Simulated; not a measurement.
# Run report: AlNH2, geometry relaxation

System: AlNH2.
Method: wB97X-V/def2-SVP, RKS.

Figures and captions count atoms from 1; the log counts them from 0 in places.

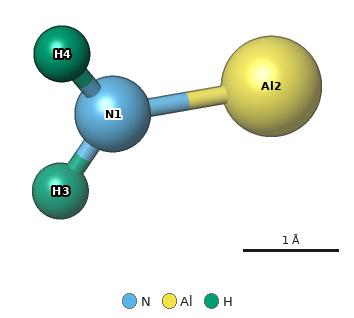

**Figure 1.** The starting structure (ball-and-stick view, seen at a tilt; atoms are numbered from 1 in the order of the input). Sticks mark near contacts.

Input file:
```yaml
crystal:
  periodic: [false, false, false]
  atoms:
    - symbol: N
      position_ang: [-0.116600, -0.660800, 0.175100]
    - symbol: Al
      position_ang: [0.836600, 0.833900, 0.120800]
    - symbol: H
      position_ang: [0.148500, -1.505300, 0.655500]
    - symbol: H
      position_ang: [-1.010300, -0.782800, -0.277400]
basis:
  gaussian: {orbitals: def2-SVP}
hamiltonian: {xc: {name: wB97X-V}}
relax: {}
```

Machine: 1 thread of Arm Neoverse V2, 112 GiB of memory available, shared host.

Launched with:
```bash
dft run input.yaml --threads 1 --pin off --max-ram 3480MiB --events-out events.jsonl --progress --plain --runs-dir runs
```

Log:
```
The last accepted step is kept in runs//last_step.txt (removed where the run ends without a failure and the disk answers)
Functional definition: wB97X-V
  name "wB97X-V"
  parameter omega = 0.3/bohr
  parameter cx = 0.167
  parameter cx1 = 0.603
  parameter cx2 = 1.194
  parameter css0 = 0.556
  parameter css1 = -0.257
  parameter cos0 = 1.219
  parameter cos1 = -1.850
  parameter b = 6.0
  parameter c = 0.01
  exchange = spin_sum(e_x_unif_sr(omega)*poly(b97_u_x, 1 - cx, cx1, cx2)) + cx*exact_x_sr(omega) + exact_x_lr(omega)
  correlation = spin_sum(e_c_pw_same_spin*poly(b97_u_same, css0, css1))
      + integral(e_c_pw_opposite_spin*poly(b97_u_opposite, cos0, cos1)) + vv10(b, c)
436 factors; integrals over basis functions are off by at most 3.2e-4 eV
138 factors; integrals over basis functions are off by at most 1.5e-6 eV
mean field evaluation 1: about -8109.6389 eV, gradient 4.8e1 eV
mean field evaluation 2: about -8108.6648 eV, gradient 5.2e1 eV
mean field evaluation 4: about -8114.5712 eV, gradient 4.6e-1 eV
mean field evaluation 8: about -8114.5736 eV, gradient 6.5e-3 eV
mean field -8114.57358379 eV, -298.2050789488 hartree, gradient 3.3e-5 eV, S^2 0.000000; 0 other end points of the search recorded, 0 dependent functions left out
the calculation of the forces begins
reference -8114.57358235 eV, -298.2050788958 hartree; 11, 11 occupied and 31, 31 virtual orbitals, 436 factors
relax step   1: F+E_penalty+E_count = -8114.57358379 eV  Δ(F+E_penalty+E_count) = +0.000e0 eV  max|allowed force component| = 5.588e-1 eV/Å  Δτ_max = 0.0000 Å  (22 SCF iters, accepted)
these checks for a lower state are left out or cut short: starts, cluster_reference, orbital_swaps, neighbouring_geometries, increment
436 factors; integrals over basis functions are off by at most 3.4e-4 eV
138 factors; integrals over basis functions are off by at most 1.5e-6 eV
mean field evaluation 16: about -8114.5879 eV, gradient 1.8e-2 eV
mean field -8114.58789440 eV, -298.2056048541 hartree, gradient 1.8e-5 eV, S^2 0.000000; 0 other end points of the search recorded, 0 dependent functions left out
the calculation of the forces begins
reference -8114.58789297 eV, -298.2056048013 hartree; 11, 11 occupied and 31, 31 virtual orbitals, 436 factors
relax step   2: F+E_penalty+E_count = -8114.58789440 eV  Δ(F+E_penalty+E_count) = -1.431e-2 eV  max|allowed force component| = 2.685e-1 eV/Å  Δτ_max = 0.0157 Å  (24 SCF iters, accepted)
these checks for a lower state are left out or cut short: starts, cluster_reference, orbital_swaps, neighbouring_geometries, increment
436 factors; integrals over basis functions are off by at most 3.3e-4 eV
138 factors; integrals over basis functions are off by at most 1.5e-6 eV
mean field -8114.56778660 eV, -298.2048659060 hartree, gradient 7.7e-6 eV, S^2 0.000000; 0 other end points of the search recorded, 0 dependent functions left out
the calculation of the forces begins
reference -8114.56778516 eV, -298.2048658530 hartree; 11, 11 occupied and 31, 31 virtual orbitals, 436 factors
relax step   3: F+E_penalty+E_count = -8114.56778660 eV  Δ(F+E_penalty+E_count) = +2.011e-2 eV  max|allowed force component| = 4.864e-1 eV/Å  Δτ_max = 0.1019 Å  (27 SCF iters, rejected (line search))
these checks for a lower state are left out or cut short: starts, cluster_reference, orbital_swaps, neighbouring_geometries, increment
436 factors; integrals over basis functions are off by at most 3.5e-4 eV
138 factors; integrals over basis functions are off by at most 1.5e-6 eV
mean field -8114.59169037 eV, -298.2057443532 hartree, gradient 1.9e-5 eV, S^2 0.000000; 0 other end points of the search recorded, 0 dependent functions left out
the calculation of the forces begins
reference -8114.59168893 eV, -298.2057443004 hartree; 11, 11 occupied and 31, 31 virtual orbitals, 436 factors
relax step   4: F+E_penalty+E_count = -8114.59169037 eV  Δ(F+E_penalty+E_count) = -3.796e-3 eV  max|allowed force component| = 3.645e-2 eV/Å  Δτ_max = 0.0169 Å  (24 SCF iters, accepted)
these checks for a lower state are left out or cut short: starts, cluster_reference, orbital_swaps, neighbouring_geometries, increment
436 factors; integrals over basis functions are off by at most 3.5e-4 eV
138 factors; integrals over basis functions are off by at most 1.5e-6 eV
mean field evaluation 32: about -8114.5917 eV, gradient 7.9e-2 eV
mean field -8114.59171836 eV, -298.2057453821 hartree, gradient 3.3e-5 eV, S^2 0.000000; 0 other end points of the search recorded, 0 dependent functions left out
the calculation of the forces begins
reference -8114.59171693 eV, -298.2057453293 hartree; 11, 11 occupied and 31, 31 virtual orbitals, 436 factors
relax step   5: F+E_penalty+E_count = -8114.59171836 eV  Δ(F+E_penalty+E_count) = -2.800e-5 eV  max|allowed force component| = 7.840e-3 eV/Å  Δτ_max = 0.0011 Å  (18 SCF iters, accepted)
```

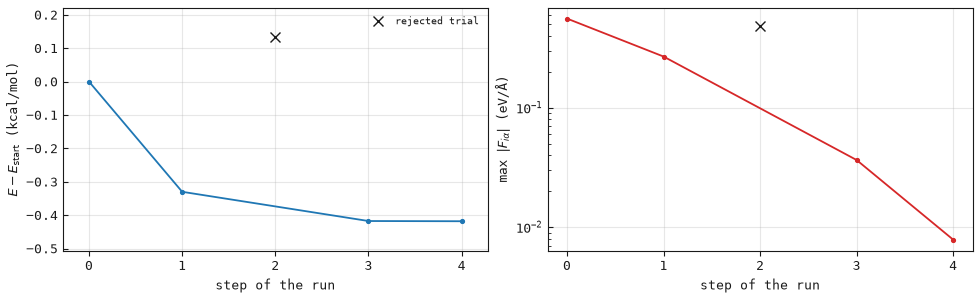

**Figure 2.** Progress of the relaxation, step by step (the first geometry is step 0 here and step 1 in the log).

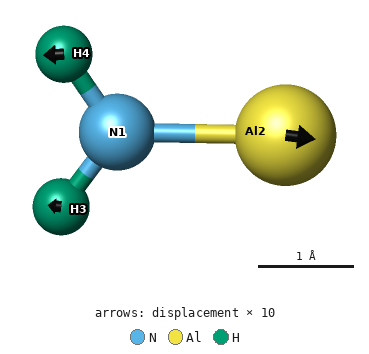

**Figure 3.** The starting structure with the displacements as black arrows, magnified 10 times (ball-and-stick view, seen at a tilt). The two geometries are laid on each other by the best rigid fit. Al2 moves most after the best rigid fit: 0.032 Å. By element the largest moves are Al 0.032 Å, H 0.022 Å, N 0.006 Å. Among the contacts that change: N1–Al2 1.774 → 1.801 Å, N1–H3 1.007 → 1.020 Å. Among the angles that change: H3–N1–H4 110.2° → 108.0°. The energy falls by 0.42 kcal/mol in 4 geometry steps. The largest force component goes from 0.56 to 0.0078 eV/Å. The line search rejected the trial step at point 2 (counted from 0) and went back. (Atoms are counted from 1 in the order of the input.)

```
436 factors; integrals over basis functions are off by at most 3.5e-4 eV
138 factors; integrals over basis functions are off by at most 1.5e-6 eV
mean field -8114.59171836 eV, -298.2057453821 hartree, gradient 3.3e-5 eV, S^2 0.000000; 1 other end points of the search recorded, 0 dependent functions left out
the calculation of the forces begins
reference -8114.59171693 eV, -298.2057453293 hartree; 11, 11 occupied and 31, 31 virtual orbitals, 436 factors
Total energy: -8114.59171693 eV, -298.2057453293 hartree
Atom 0 at    -0.116784    -0.655292     0.172707 Å, force    -0.004840    -0.007840     0.000326 eV/Å
Atom 1 at     0.856247     0.859300     0.122251 Å, force     0.002158     0.003480    -0.000148 eV/Å
Atom 2 at     0.139832    -1.516810     0.654962 Å, force     0.001089     0.002286    -0.000272 eV/Å
Atom 3 at    -1.021095    -0.802199    -0.275921 Å, force     0.001593     0.002073     0.000094 eV/Å
Dipole moment:    -0.212606    -0.330957     0.011016 e Å
```

Trajectory as extended XYZ (Å, eV, eV/Å), 5 frames, from step=1 to step=5:
```
4
Properties=species:S:1:pos:R:3:forces:R:3 step=1 energy=-8114.57358
N    -0.1166   -0.6608    0.1751    0.0472   0.1862  -0.0469
Al    0.8366    0.8339    0.1208    0.3620   0.5588  -0.0170
H     0.1485   -1.5053    0.6555    0.0325  -0.5444   0.2323
H    -1.0103   -0.7828   -0.2774   -0.4417  -0.2006  -0.1684
4
Properties=species:S:1:pos:R:3:forces:R:3 step=2 energy=-8114.58789
N    -0.1148   -0.6598    0.1727   -0.0316  -0.0075  -0.0077
Al    0.8449    0.8473    0.1209    0.1780   0.2685  -0.0077
H     0.1458   -1.5140    0.6586   -0.0449  -0.1493   0.0310
H    -1.0177   -0.7885   -0.2781   -0.1015  -0.1117  -0.0156
4
Properties=species:S:1:pos:R:3:forces:R:3 step=3 energy=-8114.56779 accepted=F
N    -0.1616   -0.6253    0.2563   -0.0502  -0.4864  -0.3244
Al    0.8657    0.8525    0.1000   -0.0662  -0.0318   0.0669
H     0.1577   -1.5324    0.6257   -0.1490   0.3938  -0.0400
H    -1.0036   -0.8098   -0.3080    0.2655   0.1244   0.2975
4
Properties=species:S:1:pos:R:3:forces:R:3 step=4 energy=-8114.59169
N    -0.1165   -0.6559    0.1730    0.0214   0.0365  -0.0021
Al    0.8560    0.8600    0.1219   -0.0062  -0.0113   0.0009
H     0.1389   -1.5172    0.6546    0.0127  -0.0240   0.0165
H    -1.0202   -0.8019   -0.2755   -0.0279  -0.0011  -0.0153
4
Properties=species:S:1:pos:R:3:forces:R:3 step=5 energy=-8114.59172
N    -0.1168   -0.6553    0.1727   -0.0048  -0.0078   0.0003
Al    0.8562    0.8593    0.1223    0.0022   0.0035  -0.0001
H     0.1398   -1.5168    0.6550    0.0011   0.0023  -0.0003
H    -1.0211   -0.8022   -0.2759    0.0016   0.0021   0.0001
```

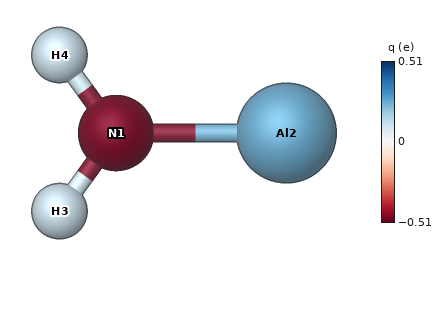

**Figure 4.** Mulliken charges, as the colour of each atom (ball-and-stick view, seen on its broad side; atoms are numbered from 1 in the order of the input). By element: N −0.48, Al +0.25 and H +0.11 e.

Results in brief:

- outcome: converged
- total energy: −298.205745 hartree
- basis functions: 42
- largest force: 0.009 eV/Å
- SCF solution under orbital rotations: stable
- dipole moment: 1.89 D
- wall time: 14 s
- peak memory: 0.13 GiB
